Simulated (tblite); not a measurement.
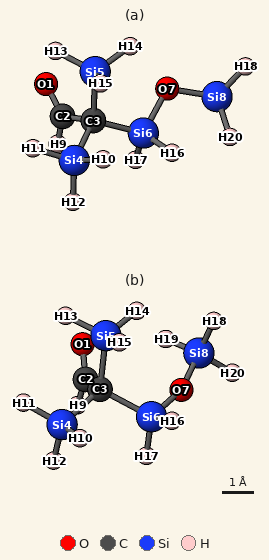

The structure of C2H12O2Si4 before (top) and after (bottom) a relaxation, at one scale.

The picture is a ball-and-stick view, seen at a tilt.

Level of theory: GFN2-xTB geometry optimisation, gas phase in tblite. 

Summarise the run.

Over 195 geometry steps the energy falls by 101.3 kJ/mol. The atom that moves furthest after the best rigid fit is H19 (1.92 Å). By element the largest moves are H 1.92 Å, O 1.30 Å, Si 0.94 Å, C 0.75 Å. Among the contacts that change: Si6–Si8 2.853 → 3.197 Å, O1–Si5 2.871 → 2.636 Å, Si6–O7 1.727 → 1.610 Å, O7–Si8 1.703 → 1.629 Å. Bond angles that change, for instance: Si6–O7–Si8 112.6° → 161.4°, Si4–C3–Si5 104.7° → 115.1°, C2–C3–Si5 110.2° → 101.9°. Among other motions, groups turn about Si6–O7 by about 170°, O7–Si8 by about 145°, C3–Si5 by about 35°.

Timing: the GFN2-xTB geometry optimisation behind this (20 atoms in its input) took 3.7 s (wall time) on one thread of Intel Xeon at 2.7 GHz, with a peak memory of 0.18 GiB. The host was shared, so the time is rough.
